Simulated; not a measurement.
C2H8BNO2

```xyz
14

C    -1.9560    0.4992   -0.2517
O    -0.6380    0.4911    0.2293
B     0.2855   -0.3973   -0.2645
N    -0.0094   -1.3463   -1.2672
O     1.5578   -0.3660    0.2378
C     1.9009    0.5620    1.2399
H    -2.5061    1.2783    0.2774
H    -2.4573   -0.4591   -0.0715
H    -1.9928    0.7203   -1.3249
H     0.6936   -1.9789   -1.6021
H    -0.9063   -1.4519   -1.7008
H     1.7632    1.5921    0.8979
H     1.2997    0.4191    2.1427
H     2.9524    0.4080    1.4863
```

Geometry: PBE0-D4/def2-TZVP.

Theory: RKS PBE0-D4/def2-TZVPP.

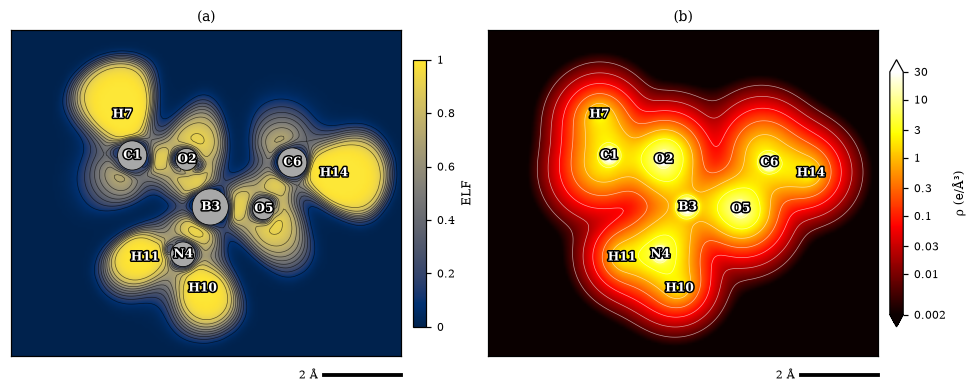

Figure 1. (a) ELF; (b) total electron density on the plane of atoms O2, C1 and H7. Grey discs cover the atomic cores in the ELF map.

Question: Interpret the plot.

Answer: The plane passes through C, O, B, N and H nuclei. B–O (1.37 Å): ρ is about 2.1 e/Å³ halfway; the ELF peaks at about 0.90 between the atoms, as expected for a polar covalent bond. C–O (1.40 Å): ρ at the midpoint is about 2.1 e/Å³, with its minimum of 1.8 e/Å³ about 0.5 Å from C; the ELF peaks at about 0.90 between the atoms; a polar covalent bond. B–N (1.41 Å): ρ is about 1.9 e/Å³ halfway; the ELF peaks at about 0.95 between the atoms: a polar covalent bond. N–H (1.00 Å): ρ is about 2.9 e/Å³ halfway; the ELF climbs to about 1 towards the hydrogen, as it does in any bond to H: an ordinary covalent bond to hydrogen. C–H (1.09 Å): the density is about 2.1 e/Å³ at the midpoint; the ELF climbs to about 1 towards the hydrogen: a covalent bond by its length. The ELF also peaks beside O5 and O2, away from the bonds: lone-pair regions.

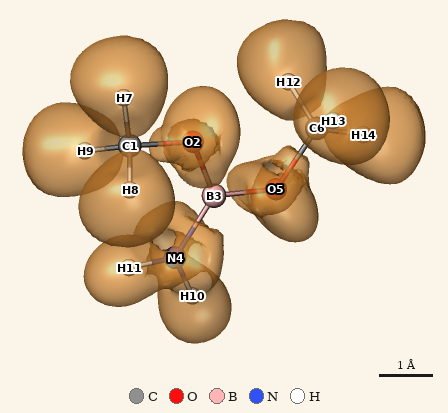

Figure 2. Isosurface of the electron localisation function at 0.75 (orange), seen at a tilt. Only the valence region is drawn (cores and ρ < 0.01 e/Å³ removed).

Question: Where are the electrons localised?

Answer: The ELF exceeds this value in six regions around hydrogen nuclei, two regions on O in which the atom's valence shell and bonds are merged and one joined region spread over several atoms (H, N), in which their bonds and any lone pairs are merged.

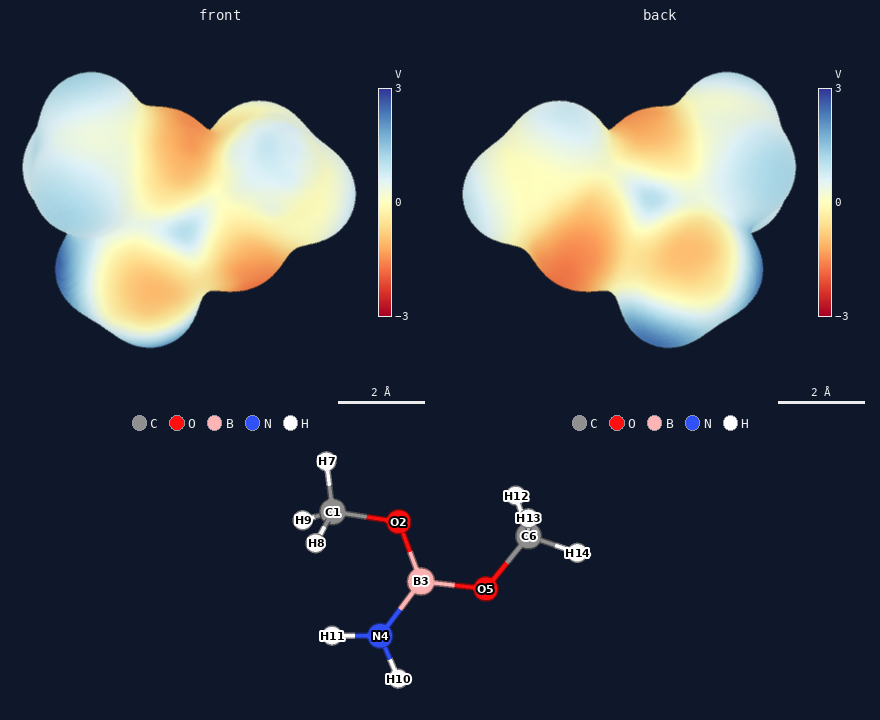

Figure 3. The electrostatic potential painted on the density surface at 0.004 e/bohr³, seen from the front and from behind; the colour scale runs from red (negative) to blue (positive). The bare structure is drawn below in the same view.

Question: Where is the surface potential most negative and most positive?

Answer: The most negative region (about −1.7 V, or −39 kcal/mol for a unit charge) lies over O5, the most positive (about +2.5 V, or +58 kcal/mol for a unit charge) over H11. O5 is a likely acceptor of a hydrogen bond.

Run time: a run of the PBE0-D4/def2-TZVPP single point behind this (14 atoms in its input) took 2 s on 8 threads of Arm Neoverse V1. Command: `dft run in.yaml --threads 8 --pin off --events-out ev --progress --plain --max-ram 18278MiB`. The host was shared, so the time is rough. The program was a development build.
